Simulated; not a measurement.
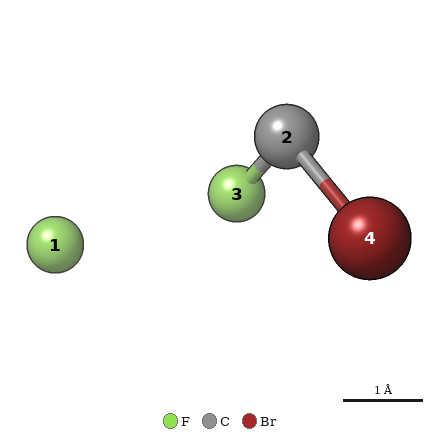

Orthographic view. Atoms fade into the background with distance from the viewer. The species has charge −1 and is a spin singlet. The geometry was computed by an optimisation with PBE-D4/def2-SVPD. No frequency run is at hand to confirm it as a minimum.

List all interatomic distances (Å) as a matrix.

| atom | F1 | C2 | F3 | Br4 |
| --- | --- | --- | --- | --- |
| F1 | 0.00 |  |  |  |
| C2 | 3.36 | 0.00 |  |  |
| F3 | 2.39 | 1.27 | 0.00 |  |
| Br4 | 4.52 | 2.08 | 2.73 | 0.00 |

The calculation behind this (4 atoms in its input) took 12 s (wall time) on 2 threads of AMD EPYC 7R13. The host was shared, so the time is rough. The program was a development build.
